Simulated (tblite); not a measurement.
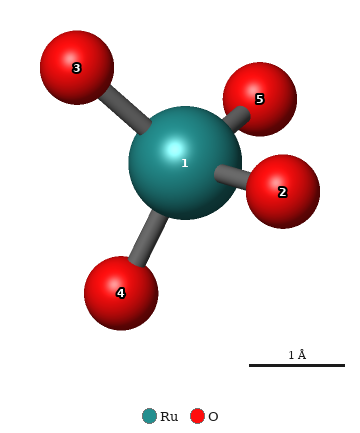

**Figure 1.** The starting structure (ball-and-stick view, seen at a tilt; atoms are numbered from 1 in the order of the input). Sticks mark near contacts.

# RuO₄: geometry relaxation

RuO₄, computed with GFN2-xTB, R-SCC (tblite 0.8.0).

The geometry comes from this level: GFN2-xTB.

### Input file (job.py)
```python
import json
import numpy as np
from tblite.interface import Calculator
from tblite.interface import symbols_to_numbers
from scipy.optimize import minimize

symbols = list(map(str, np.loadtxt("start.xyz", skiprows=2, usecols=0, dtype=str, ndmin=1)))
numbers = np.array(symbols_to_numbers(symbols))
positions = np.loadtxt("start.xyz", skiprows=2, usecols=(1, 2, 3), ndmin=2) / 0.529177210903

xtb = Calculator("GFN2-xTB", numbers, positions, charge=0, uhf=0)
xtb.set("verbosity", 0)
xtb.set("accuracy", 0.01)
last, frames, energies, grads = [None], [], [], []

def fun(x):
    xtb.update(x.reshape(-1, 3))
    last[0] = xtb.singlepoint(last[0])
    return float(last[0].get('energy')), last[0].get('gradient').ravel()

def show(x):
    e, g = fun(x)
    frames.append(x.reshape(-1, 3).tolist())
    energies.append(e)
    grads.append(g.reshape(-1, 3).tolist())
    print(f"{len(energies) - 1:4d} {e:16.9f} {np.abs(g).max():12.3e} {np.linalg.norm(g):12.3e}")

print("step      energy/Eh       max grad     grad norm")
show(positions.ravel())
opt = minimize(fun, positions.ravel(), jac=True, method="BFGS", callback=show, options={"gtol": 3e-05, "maxiter": 500})
print("converged:", opt.success, "-", opt.message)
fun(opt.x)
wfn = last[0]
final = opt.x.reshape(-1, 3)
print("final geometry (angstrom)")
for s, p in zip(symbols, final * 0.529177210903):
    print(f"{s:<2} {p[0]:12.6f} {p[1]:12.6f} {p[2]:12.6f}")
print(f"Total energy: {wfn.get('energy') * 627.5095:.8f} kcal/mol")
eps = np.atleast_2d(wfn.get("orbital-energies")) * 27.211386
occ = np.atleast_2d(wfn.get("orbital-occupations"))
filled = occ.sum(axis=0) if eps.shape[0] == 1 else occ[0]
homo = np.nonzero(filled > 0.5)[0].max()
print("  MO   occupation   energy/eV")
for i in range(max(0, homo - 4), min(eps.shape[1], homo + 5)):
    print(f"{i + 1:4d} {filled[i]:10.4f} {eps[0, i]:12.4f}")
mu = wfn.get("dipole") * 2.541746
print(f"dipole: {np.linalg.norm(mu):.4f} D, components " + " ".join(f"{c:.4f}" for c in mu))
q = wfn.get("charges")
print("Charges:", " ".join(f"{s}{i + 1}={c:+.4f}" for i, (s, c) in enumerate(zip(symbols, q))))
out = {k: np.asarray(wfn.get(k)).tolist() for k in ("energy", "gradient", "charges", "dipole", "orbital-energies", "orbital-occupations")}
out.update(symbols=symbols, positions=(positions * 0.529177210903).tolist(), final=final.tolist(), frames=frames, step_energies=energies, grads=grads, success=bool(opt.success))
json.dump(out, open("results.json", "w"))
```

### File start.xyz
```
5
start geometry
Ru     0.000040     0.000090     0.000170
O      0.009950    -0.016970     1.603950
O      1.508730     0.009700    -0.544120
O     -0.763100     1.312900    -0.516050
O     -0.755630    -1.305720    -0.543950
```

Run on 1 thread of Intel Xeon @ 2.70GHz, 189 GiB of memory available, shared host.

Launched with:
```bash
python job.py
```

### What the program printed
```
step      energy/Eh       max grad     grad norm
   0    -19.208032265    7.716e-05    1.192e-04
   1    -19.208032277    4.838e-05    8.586e-05
   2    -19.208032293    4.078e-05    7.610e-05
   3    -19.208032304    3.824e-05    7.441e-05
   4    -19.208032310    2.814e-05    5.044e-05
converged: True - Optimization terminated successfully.
final geometry (angstrom)
Ru     0.000015     0.000013     0.000024
O      0.009993    -0.016961     1.603699
O      1.508706     0.009853    -0.543950
O     -0.762983     1.312958    -0.515947
O     -0.755740    -1.305863    -0.543826
Total energy: -12053.22275082 kcal/mol
  MO   occupation   energy/eV
  12     2.0000     -15.7853
  13     2.0000     -15.7852
  14     2.0000     -15.0969
  15     2.0000     -15.0968
  16     2.0000     -15.0968
  17     0.0000     -11.3173
  18     0.0000     -11.3171
  19     0.0000      -9.0181
  20     0.0000      -9.0177
dipole: 0.0004 D, components 0.0002 0.0001 0.0003
Charges: Ru1=+0.7273 O2=-0.1818 O3=-0.1818 O4=-0.1818 O5=-0.1818
```

### Trajectory as extended XYZ (Å, eV, eV/Å), 5 frames, from step=0 to step=4
```
5
Properties=species:S:1:pos:R:3:forces:R:3 step=0 energy=-522.67719
Ru    0.0000    0.0001    0.0002    0.0014  -0.0002  -0.0004
O     0.0100   -0.0170    1.6039    0.0004   0.0002  -0.0040
O     1.5087    0.0097   -0.5441   -0.0017   0.0015   0.0022
O    -0.7631    1.3129   -0.5161    0.0012   0.0005   0.0011
O    -0.7556   -1.3057   -0.5440   -0.0014  -0.0019   0.0010
5
Properties=species:S:1:pos:R:3:forces:R:3 step=1 energy=-522.67719
Ru    0.0001    0.0001    0.0002   -0.0003  -0.0007  -0.0014
O     0.0100   -0.0170    1.6039    0.0004   0.0001  -0.0025
O     1.5087    0.0097   -0.5441   -0.0004   0.0014   0.0016
O    -0.7631    1.3129   -0.5160    0.0011   0.0004   0.0010
O    -0.7556   -1.3057   -0.5439   -0.0009  -0.0011   0.0012
5
Properties=species:S:1:pos:R:3:forces:R:3 step=2 energy=-522.67719
Ru    0.0001    0.0001    0.0001   -0.0019  -0.0011  -0.0021
O     0.0100   -0.0170    1.6038    0.0003   0.0000  -0.0001
O     1.5087    0.0098   -0.5440    0.0013   0.0011   0.0006
O    -0.7631    1.3129   -0.5160    0.0008   0.0005   0.0006
O    -0.7557   -1.3058   -0.5439   -0.0004  -0.0004   0.0011
5
Properties=species:S:1:pos:R:3:forces:R:3 step=3 energy=-522.67719
Ru    0.0000    0.0000    0.0001   -0.0020  -0.0009  -0.0017
O     0.0100   -0.0170    1.6037    0.0001  -0.0001   0.0013
O     1.5087    0.0098   -0.5440    0.0020   0.0007  -0.0002
O    -0.7630    1.3129   -0.5160    0.0002   0.0007   0.0000
O    -0.7557   -1.3058   -0.5439   -0.0004  -0.0004   0.0006
5
Properties=species:S:1:pos:R:3:forces:R:3 step=4 energy=-522.67719
Ru    0.0000    0.0000    0.0000   -0.0009  -0.0004  -0.0007
O     0.0100   -0.0170    1.6037    0.0000  -0.0002   0.0013
O     1.5087    0.0098   -0.5440    0.0014   0.0004  -0.0004
O    -0.7630    1.3130   -0.5160   -0.0001   0.0007  -0.0003
O    -0.7557   -1.3059   -0.5438   -0.0004  -0.0005   0.0001
```

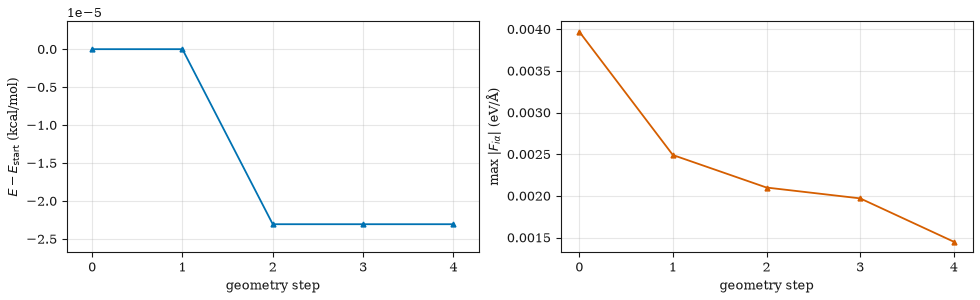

**Figure 2.** Progress of the relaxation, step by step (steps are counted from 0). After 4 geometry steps the energy has fallen by next to nothing (0.0 kcal/mol). The largest force component goes from 0.004 to 0.0014 eV/Å. The atoms keep their places after the best rigid fit (all moves are under 0.005 Å).

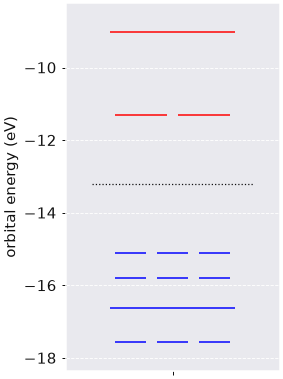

**Figure 3.** Orbital energies near the frontier; the dotted line parts filled from empty levels, and levels within 0.02 eV of each other stand side by side. Highest filled −15.10 eV, lowest empty −11.32 eV, 3.78 eV apart.

### Summary

| quantity | value |
| --- | --- |
| outcome | converged |
| total energy | −19.208032 hartree |
| basis functions | 25 |
| largest force | 0.002 eV/Å |
| HOMO | −15.10 eV |
| LUMO | −11.32 eV |
| dipole moment | 0.00 D |
| wall time | 0.63 s |
| peak memory | 0.081 GiB |
